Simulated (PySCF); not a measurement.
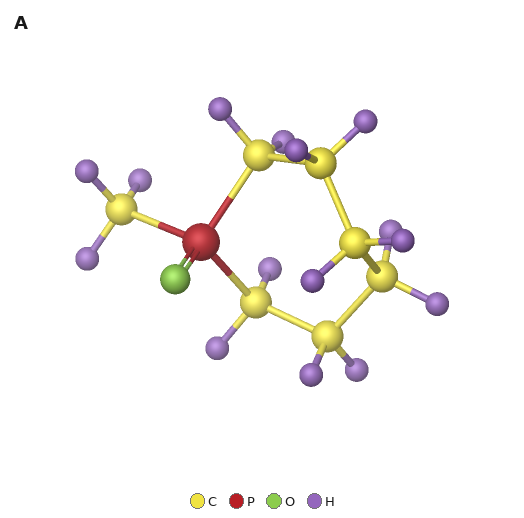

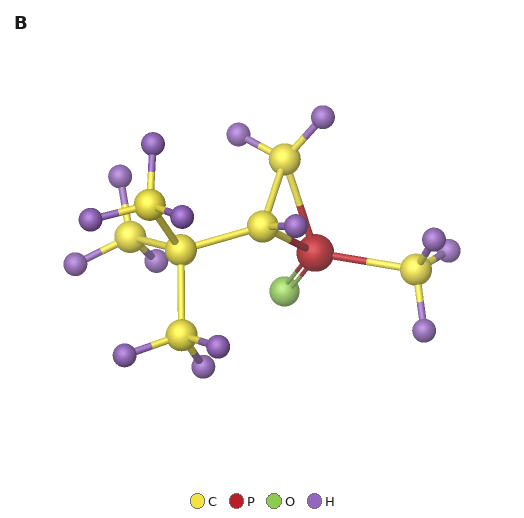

2 stationary structures of one formula. Geometries: GFN2-xTB. Electronic energies: PBE0/pcSseg-1 (PySCF 2.14.0), without zero-point energy. No frequency run is at hand to confirm each as a minimum.

Which is lowest in energy, and by how much?

A is lowest; B lies 29.6 kcal/mol above it. A is `CP1(=O)CCCCCC1`, B is `CC(C)(C)[C@@H]1C[P@]1(C)=O`.

The geometry is semi-empirical. Around P such bond lengths and angles can be off by a tenth of an ångström or more and by several degrees, and values that hang on the shape move with them.

Of two timed runs behind this (PBE0/pcSseg-1 NMR shielding), the shorter took 46 s of wall time and the longer 1.8 min, on one thread of Arm Neoverse N1 or Arm Neoverse V2. Shared hosts.
